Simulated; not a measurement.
## Electronic structure of BFH3NO···NH3 in real space

```yaml
atoms:
  - { symbol: B, position_ang: [0.0626, -0.2536, -0.0796] }
  - { symbol: O, position_ang: [-0.0554, -0.6230, 1.2661] }
  - { symbol: H, position_ang: [-0.9967, -0.6394, 1.5151] }
  - { symbol: N, position_ang: [1.2795, -0.4481, -0.7705] }
  - { symbol: H, position_ang: [2.1272, -0.7056, -0.2663] }
  - { symbol: H, position_ang: [1.4494, 0.0020, -1.6665] }
  - { symbol: F, position_ang: [-1.0573, 0.1584, -0.7417] }
  - { symbol: N, position_ang: [0.2153, 2.3136, 0.9011] }
  - { symbol: H, position_ang: [0.7938, 3.0463, 1.3400] }
  - { symbol: H, position_ang: [-0.7416, 2.7033, 0.8694] }
  - { symbol: H, position_ang: [0.1646, 1.5495, 1.6099] }
```

Not at a stationary point (largest force 0.5 eV/Å).

These are results of RKS revPBE-D4/def2-SVP, not measurements.

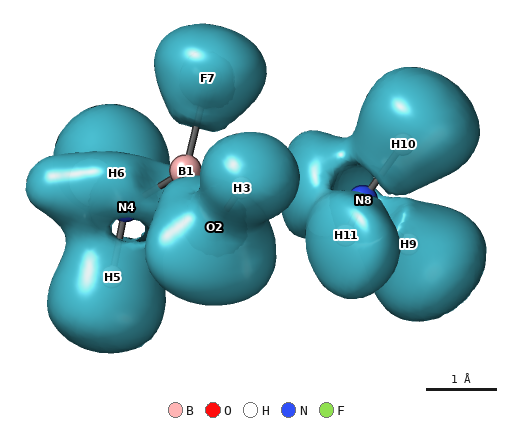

Figure 1. Isosurface of the electron localisation function at 0.75 (cyan), seen from one side. Core shells and regions of very low density are left out.

What do the ELF domains correspond to?

Answer. The surface consists of one region on F in which the atom's valence shell and bonds are merged, two joined regions spread over several atoms (H, N), in which their bonds and any lone pairs are merged and one joined region spread over several atoms (H, O), in which their bonds and any lone pairs are merged. Along the contacts the grid gives the following. B1···N8 (2.75 Å): the ELF is about 0.05 at the midpoint. B–F (1.36 Å): the ELF peaks at about 0.85 between the atoms, as expected for a polar covalent bond.

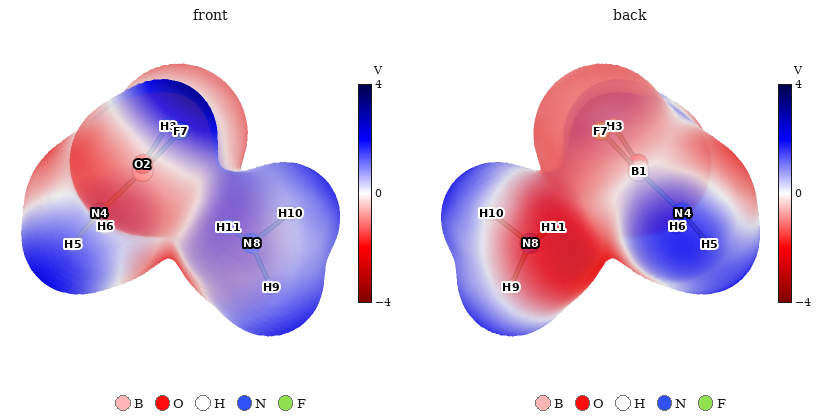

Figure 2. The electrostatic potential painted on the density surface at 0.004 e/bohr³, seen from the front and from behind; the colour scale runs from red (negative) to blue (positive).

Describe the electrostatic potential map.

Answer. The most negative region (about −2.2 V) lies over N8, the most positive (about +2.9 V) over H3. N8 is a likely acceptor of a hydrogen bond.

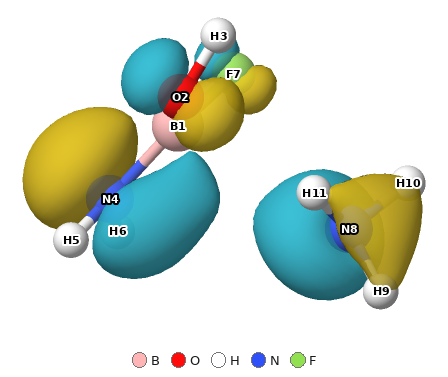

Figure 3. The HOMO−1 at ±0.15 Å⁻³ᐟ² (yellow and cyan are the two phases), seen at a tilt.

Where does this orbital lie, and at what energy?

Answer. Its weight (Hirshfeld) is mainly on N4 (about 35 %), N8 (about 30 %), O2 (about 10 %) and B1 (about 10 %); largely a combination of lone pairs on N4, N8 and O2. Its energy is −5.98 eV.

The revPBE-D4/def2-SVP relaxation behind this (11 atoms in its input) took 9.7 s (wall time) on 2 threads of AMD EPYC 9R45 (Zen 5), with a peak memory of 0.17 GiB. The command was `dft run input.yaml --threads 2 --pin off --max-ram 3072MiB --backend cpu --events-out ev --progress --plain --runs-dir out`. The host was shared, and the program was a development build.
